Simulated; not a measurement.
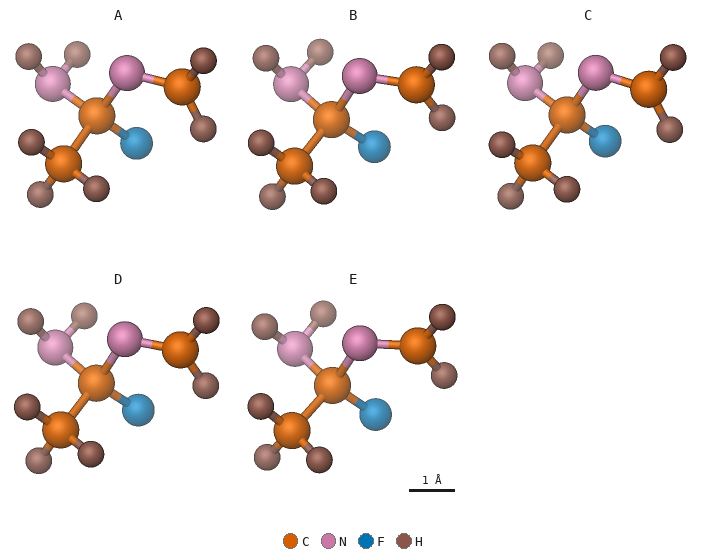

5 geometries from one relaxation of C$_{3}$H$_{7}$FN$_{2}$, in shuffled order. Style: ball-and-stick. Shown at a tilt.

The run prepares the start of a later molecular dynamics calculation, from a guessed geometry.

Method: RKS PBE0/STO-3G. Settings: no spin polarisation; force threshold 0.02 eV/Å; at most 40 steps.

> Put them in the order of the run, from the start to the converged end.

C, A, D, B, E. They are steps 0, 1, 3, 4, 14, at +20.9 kcal/mol, +5.21 kcal/mol, +1.05 kcal/mol, +0.41 kcal/mol relative to the last. The atom that moves furthest after the best rigid fit is an H atom (0.62 Å). By element the largest moves are H 0.62 Å, N 0.31 Å, F 0.29 Å, C 0.22 Å. Some distances before and after: C–N 1.446 → 1.555 Å, C–N 1.423 → 1.513 Å, C–H 1.022 → 1.097 Å, C–F 1.325 → 1.389 Å. Among the angles between lasting bonds that change: H–N–H 107.4° → 102.2°, H–C–H 104.3° → 109.4°, H–C–H 113.7° → 108.9°. Among other motions, groups turn about C–N by about 35°. After 13 accepted moves (14 points after the start) the energy has fallen by 20.9 kcal/mol. Largest force component: 4.9 eV/Å at the start, 0.017 eV/Å at the end. The line search rejected the trial step at point 9 of the run, counted from 0. The forces were under the threshold at step 10 (counted from 0), but the run went on from there. The run took of the order of 40 core-seconds on a shared host.

Limits of the set-up: STO-3G is a minimal basis, so the numbers are rough.
